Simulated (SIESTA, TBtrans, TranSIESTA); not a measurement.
# Transport through 2 layers of Al in Cu(100), on the host's in-plane sites (partly relaxed at zero bias, lead layers held)

Aim: how much does the transmission of 2 layers of Al in Cu(100), on the host's in-plane sites (partly relaxed at zero bias, lead layers held) hang on the level of theory, and what does each level cost? The current runs along the third cell vector; the first and last atoms are layers of the leads.

Calculated with SIESTA 5.4.2, TranSIESTA 5.4.2 and TBtrans 5.4.2; PBE, numerical atomic orbitals (DZP), PseudoDojo norm-conserving files converted to PSML; periodic bulk run, in the first sound run; inputs show where later runs differ.

In doubt: a PseudoDojo file used here is known to give poor structures and forces, which bears on pressures, cells, forces and phonons.

### 1. The starting structure

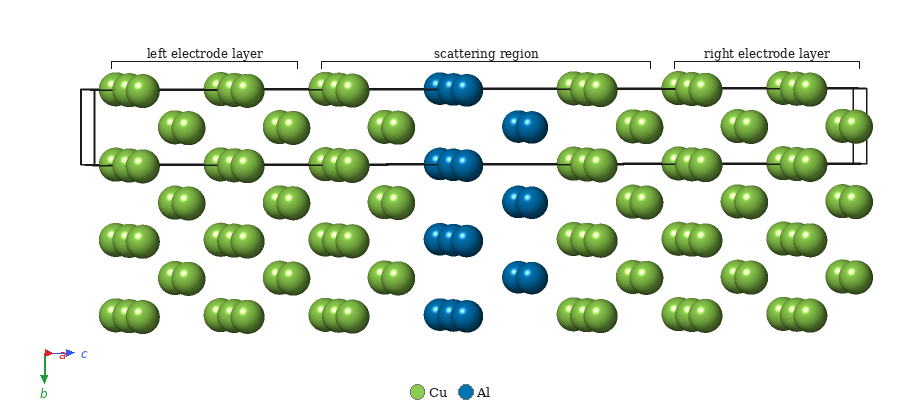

The starting structure, seen from the side, with the c axis across the page (copper green, aluminium blue). 2×3×1 cells are drawn. Some periodic images of atoms are drawn too.

The cell holds 14 atoms: 12 Cu and 2 Al. Its edges and angles: a = 2.574 Å, b = 2.574 Å, c = 26.817 Å, α = 90.0°, β = 90.0°, γ = 90.0°. Regions: left electrode layer, 4 atoms (4 Cu); scattering region, 6 atoms (4 Cu and 2 Al); right electrode layer, 4 atoms (4 Cu). The structure's axis is c.

### 2. Relaxing the channel

Contact distances set the coupling to the leads, so they are relaxed before any transport step; the lead layers are held so that they stay copies of the electrode cell.

RELAX.fdf reads:

```
SystemLabel RELAX
NumberOfAtoms 14
NumberOfSpecies 2
%block ChemicalSpeciesLabel
  1 29 Cu
  2 13 Al
%endblock ChemicalSpeciesLabel
LatticeConstant 1.0 Ang
%block LatticeVectors
  2.573869 0.000000 0.000000
  0.000000 2.573869 0.000000
  0.000000 0.000000 26.816698
%endblock LatticeVectors
AtomicCoordinatesFormat Ang
%block AtomicCoordinatesAndAtomicSpecies
  0.000000 0.000000 0.910000 1
  1.286934 1.286934 2.730000 1
  0.000000 0.000000 4.550000 1
  1.286934 1.286934 6.370000 1
  0.000000 0.000000 8.190000 1
  1.286934 1.286934 10.010000 1
  0.000000 0.000000 12.164175 2
  1.286934 1.286934 14.652524 2
  0.000000 0.000000 16.806698 1
  1.286934 1.286934 18.626698 1
  0.000000 0.000000 20.446698 1
  1.286934 1.286934 22.266698 1
  0.000000 0.000000 24.086698 1
  1.286934 1.286934 25.906698 1
%endblock AtomicCoordinatesAndAtomicSpecies
XC.Functional GGA
XC.Authors PBE
PAO.BasisSize DZP
PAO.EnergyShift 0.01 Ry
PAO.SplitNorm 0.15
Mesh.Cutoff 250 Ry
ElectronicTemperature 800 K
Spin non-polarized
MaxSCFIterations 70
SCF.MustConverge true
SCF.DM.Tolerance 0.001
SCF.H.Tolerance 0.01 eV
SCF.Mixer.Method Pulay
SCF.Mixer.Weight 0.05
SCF.Mixer.History 10
WriteMullikenPop 1
%block kgrid.MonkhorstPack
  6 0 0 0.0
  0 6 0 0.0
  0 0 2 0.0
%endblock kgrid.MonkhorstPack
Diag.ParallelOverK true
MD.TypeOfRun Broyden
MD.Steps 16
MD.MaxForceTol 0.08 eV/Ang
MD.MaxDispl 0.15 Ang
Geometry.Must.Converge false
WriteForces true
WriteMDXmol true
%block Geometry.Constraints
  atom [1 -- 4]
  atom [11 -- 14]
%endblock Geometry.Constraints
```

Run with:

```
> OMP_NUM_THREADS=1 mpirun -n 4 siesta RELAX.fdf > relax.out
```

The log of the run:

```text
[set-up: chosen lines alone; mixer, timer, moment and ruler lines and repeats of a warning are left out throughout]
                           *  WELCOME TO SIESTA  *
reinit: Reading from file RELAX.fdf
reinit: System Label: RELAX
Semicore shell(s) with  8 electrons included in the valence for Cu
%block PAO.Basis                 # Define Basis set
# WARNING: This information might be incomplete!
Cu                    5                    # Species label, number of l-shells
 n=3   0   1                         # n, l, Nzeta
   2.152
   1.000
 n=4   0   2                         # n, l, Nzeta
   6.292      4.520
   1.000      1.000
 n=3   1   1                         # n, l, Nzeta
   2.384
   1.000
 n=4   1   1                         # n, l, Nzeta
   6.292
   1.000
 n=3   2   2                         # n, l, Nzeta
   4.057      2.474
   1.000      1.000
Al                    2                    # Species label, number of l-shells
 n=3   0   2                         # n, l, Nzeta
   6.130      4.449
[... further lines left out ...]
   scf:   66     9403.942469    25025.776048    25025.562034867.424486********************
   scf:   67    30435.260129    26103.922793    26103.737376367.428070********************
   scf:   68   406370.950933   170709.080519   170709.068642894.658846********************
   scf:   69   -28514.782240    50173.124406    50172.901858540.806543********************
   scf:   70    14135.420486   -11080.473236   -11080.507838******************************
SCF_NOT_CONV: SCF did not converge in maximum number of steps (required).
[...]
Stopping Program from Node:    0
```

Wall time 5.7 min (4 MPI ranks of Arm Neoverse V1, shared host); peak memory 0.95 GiB.

No converged result was reached; the numbers in the log don't describe the system.

One of the self-consistent cycles on the way hit its cap; the geometry one move past that of the least force is carried on.

### 3. Bulk run of the lead

This step: PBE, numerical atomic orbitals (DZP), PseudoDojo norm-conserving files converted to PSML; periodic bulk run (SIESTA 5.4.2).

System of this step: principal layer of the lead. Symmetry: Fm-3m, No. 225, cubic system. The conventional cell has a = 3.640 Å, b = 3.640 Å, c = 3.640 Å, α = 90.00°, β = 90.00°, γ = 90.00°. Nearest to Cu lie 12 Cu at 2.57 Å.

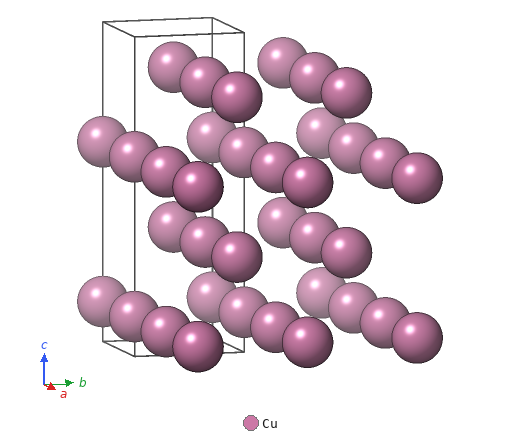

The cell of this step (copper pink). 3×2×1 cells are drawn. Some periodic images of atoms are drawn too.

The half-infinite leads enter through self-energies, which come from the Hamiltonian of one bulk principal layer. This run also gives the lead's Fermi level, to which the junction is matched.

ELEC.fdf reads:

```
SystemLabel ELEC
NumberOfAtoms 4
NumberOfSpecies 2
%block ChemicalSpeciesLabel
  1 29 Cu
  2 13 Al
%endblock ChemicalSpeciesLabel
LatticeConstant 1.0 Ang
%block LatticeVectors
  2.573869 0.000000 0.000000
  0.000000 2.573869 0.000000
  0.000000 0.000000 7.280000
%endblock LatticeVectors
AtomicCoordinatesFormat Ang
%block AtomicCoordinatesAndAtomicSpecies
  0.000000 0.000000 0.910000 1
  1.286934 1.286934 2.730000 1
  0.000000 0.000000 4.550000 1
  1.286934 1.286934 6.370000 1
%endblock AtomicCoordinatesAndAtomicSpecies
XC.Functional GGA
XC.Authors PBE
PAO.BasisSize DZP
PAO.EnergyShift 0.01 Ry
PAO.SplitNorm 0.15
Mesh.Cutoff 300 Ry
ElectronicTemperature 300 K
Spin non-polarized
MaxSCFIterations 200
SCF.MustConverge true
SCF.DM.Tolerance 0.0001
SCF.H.Tolerance 0.001 eV
SCF.Mixer.Method Pulay
SCF.Mixer.Weight 0.05
SCF.Mixer.History 10
WriteMullikenPop 1
%block kgrid.MonkhorstPack
  10 0 0 0.0
  0 10 0 0.0
  0 0 14 0.0
%endblock kgrid.MonkhorstPack
Diag.ParallelOverK true
TS.HS.Save true
TS.DE.Save true
```

Run with:

```
> OMP_NUM_THREADS=1 mpirun -n 4 siesta ELEC.fdf > dzp.lead.out
```

The log of the run:

```text
[set-up: chosen lines alone; mixer, timer, moment and ruler lines and repeats of a warning are left out throughout]
                           *  WELCOME TO SIESTA  *
reinit: Reading from file ELEC.fdf
reinit: System Label: ELEC
Semicore shell(s) with  8 electrons included in the valence for Cu
%block PAO.Basis                 # Define Basis set
# WARNING: This information might be incomplete!
Cu                    5                    # Species label, number of l-shells
 n=3   0   1                         # n, l, Nzeta
   2.152
   1.000
 n=4   0   2                         # n, l, Nzeta
   6.292      4.520
   1.000      1.000
 n=3   1   1                         # n, l, Nzeta
   2.384
   1.000
 n=4   1   1                         # n, l, Nzeta
   6.292
   1.000
 n=3   2   2                         # n, l, Nzeta
   4.057      2.474
   1.000      1.000
Al                    2                    # Species label, number of l-shells
 n=3   0   2                         # n, l, Nzeta
   6.130      4.449
   1.000      1.000
 n=3   1   2 P   1                   # n, l, Nzeta, Polarization, NzetaPol
   7.969      5.883
   1.000      1.000
%endblock PAO.Basis
siesta: System type = bulk
initatomlists: Number of atoms, orbitals, and projectors:      4    76    72
redata: Spin configuration                          = none
redata: Mesh Cutoff                                 =   300.0000 Ry
redata: Max. number of SCF Iter                     =      200
Total number of electrons:    76.000000
siesta: k-grid: Number of k-points = 760
Attempting to read DM from file... Failed...
InitMesh: MESH = 30 x 30 x 80 = 72000
InitMesh: Mesh cutoff (required, used) =   300.000   333.748 Ry
[...]
iscf     Eharris(eV)        E_KS(eV)     FreeEng(eV)     dDmax    Ef(eV) dHmax(eV)
   scf:    1   -20458.985975   -20577.881684   -20577.889031  1.854233  3.746215 26.729476
   scf:    2   -20609.999254   -20594.457319   -20594.463731  0.359554  2.907721 22.420619
   scf:    3   -20644.184791   -20633.299508   -20633.303288  1.246289 -0.864593  0.222899
   scf:    4   -20633.321980   -20633.315168   -20633.318667  0.021478 -0.843654  0.258541
   scf:    5   -20633.312623   -20633.315397   -20633.318453  0.063152 -1.021908  0.202466
   scf:    6   -20633.315835   -20633.317989   -20633.321315  0.023539 -1.014779  0.039898
   scf:    7   -20633.319214   -20633.318678   -20633.321918  0.012636 -1.051118  0.033907
   scf:    8   -20633.318837   -20633.318789   -20633.322004  0.001170 -1.045902  0.001634
   scf:    9   -20633.318788   -20633.318789   -20633.322004  0.000019 -1.045989  0.001106
mix: Pulay -- inversion failed, > SVD [rank/size] 4 / 8
   scf:   10   -20633.318788   -20633.318788   -20633.322004  0.000032 -1.046136  0.000152
SCF Convergence by DM+H criterion
max |DM_out - DM_in|         :     0.0000319424
max |H_out - H_in|      (eV) :     0.0001515342
SCF cycle converged after 10 iterations
[...]
siesta: E_KS(eV) =           -20633.3188
[...]
Max    0.000013    constrained
[...]
siesta: Final energy (eV):
siesta:  Band Struct. =   -2792.908586
siesta:       Kinetic =    9460.149009
siesta:       Hartree =    6201.589423
siesta:         Edftu =       0.000000
siesta:       Eso     =       0.000000
siesta:    Ext. field =       0.000000
siesta:         Exch. =   -2409.181422
siesta:         Corr. =    -127.742720
siesta:     Bulk bias =       0.000000
siesta:   Exch.-corr. =   -2536.924142
siesta:  Ion-electron =  -22032.932406
siesta:       Ion-ion =  -11725.200672
siesta:       Ekinion =       0.000000
siesta: D3 dispersion =       0.000000
siesta:         Total =  -20633.318788
siesta:         Fermi =      -1.046136
[...]
WARNING: BASIS_ENTHALPY and BASIS_HARRIS_ENTHALPY files are deprecated. They will be removed in future releases.
[...]
Mulliken Atomic Populations:
Atom #   charge [q] valence [e]  Species
     1    -0.000001   19.000001  Cu
     2     0.000001   18.999999  Cu
     3    -0.000001   19.000001  Cu
     4     0.000001   18.999999  Cu
--------------------
 Total    -0.000000
[...]
Job completed
Job completed
```

Run time: 14 s. Hardware: 4 MPI ranks; peak memory 0.67 GiB.

Numbers from this step:

- free energy: -20633.3220 eV
- Fermi energy: -1.046 eV
- orbitals: 76
- largest coupling past the next principal layer: 0 eV

SIESTA lists orbital radii in bohr. The longest on the lead's atoms, 6.29 bohr, is 3.33 Å, so two such orbitals overlap up to 6.66 Å; the nearest atoms of layers two apart are 9.28 Å apart. The projectors of the pseudopotentials let the Hamiltonian reach a little farther than the overlap.

The open system couples each principal layer to its neighbours alone. The stored Hamiltonian has no element past the next layer.

(Continued in part 2 of 4.)

[Logs are printed without paths, hosts, clocks, repeated set-up lines and the standing remarks that a program may print on its own settings, such as how far it seeks lower states.]

[Hosts, paths, dates, database ids (printed as entryN), source tags and the programs' standing remarks are cut or masked in the printed files.]

[The hand estimate by Mott's formula is printed only where it lies within 25 % of the full integral.]
